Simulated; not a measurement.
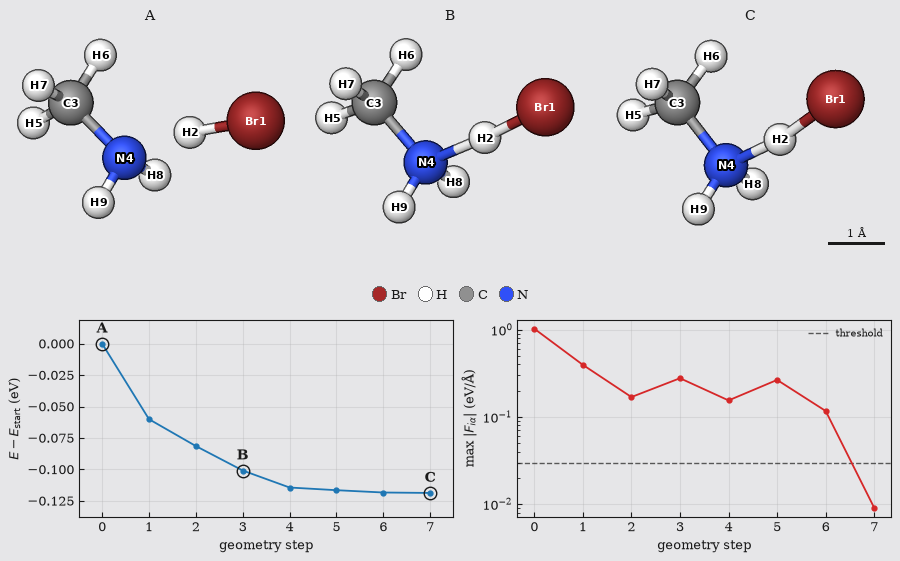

Frames of a relaxation of CH$_{6}$BrN (coarse preliminary run), marked on the history of the run. The picture is a ball-and-stick view, seen at a tilt.

All numbers below come from an electronic-structure code, RKS PBE-D4/def2-SVP.

Input file:
```yaml
crystal:
  periodic: [false, false, false]
  atoms:
    - {symbol: Br, position_ang: [-0.425100, -0.139600, -3.066400]}
    - {symbol: H, position_ang: [-0.161300, -0.210600, -1.618900]}
    - {symbol: C, position_ang: [0.161100, 0.563400, 0.927700]}
    - {symbol: N, position_ang: [-0.019300, -0.550000, -0.000600]}
    - {symbol: H, position_ang: [0.141000, 0.255400, 1.978100]}
    - {symbol: H, position_ang: [-0.634900, 1.288200, 0.761600]}
    - {symbol: H, position_ang: [1.117100, 1.042300, 0.723100]}
    - {symbol: H, position_ang: [-0.902300, -1.016300, 0.180400]}
    - {symbol: H, position_ang: [0.723800, -1.232800, 0.115000]}
basis:
  gaussian: {orbitals: def2-SVP}
hamiltonian: {xc: pbe, dispersion: d4}
relax: {f_tol: 0.03, max_steps: 250}
```

Run as
```bash
dft run in.yaml --threads 4 --pin off --events-out ev --progress --plain --max-ram 9574MiB
```

Question: Describe the path.

Answer: The energy falls by 0.119 eV in 7 geometry steps. Largest force component: 1 eV/Å at the start, 0.0091 eV/Å at the end. Br1 moves most after the best rigid fit: 0.54 Å. By element the largest moves are Br 0.54 Å, H 0.31 Å, N 0.16 Å, C 0.15 Å. Some distances before and after: H2–N4 1.660 → 1.428 Å, Br1–H2 1.473 → 1.612 Å, C3–H5 1.095 → 1.110 Å, N4–H8 1.015 → 1.029 Å. Among the angles between lasting bonds that change: C3–N4–H8 110.1° → 112.5°, C3–N4–H9 110.5° → 112.5°. From step 0 to 3: Br1 moves most (0.31 Å), energy −0.101 eV. From step 3 to 7: Br1 moves most (0.24 Å), energy −0.018 eV.

Timing: the run behind this (9 atoms in its input) needed 8 s (wall time) on 4 threads of Arm Neoverse V1. The host was shared, and the program was a development build.
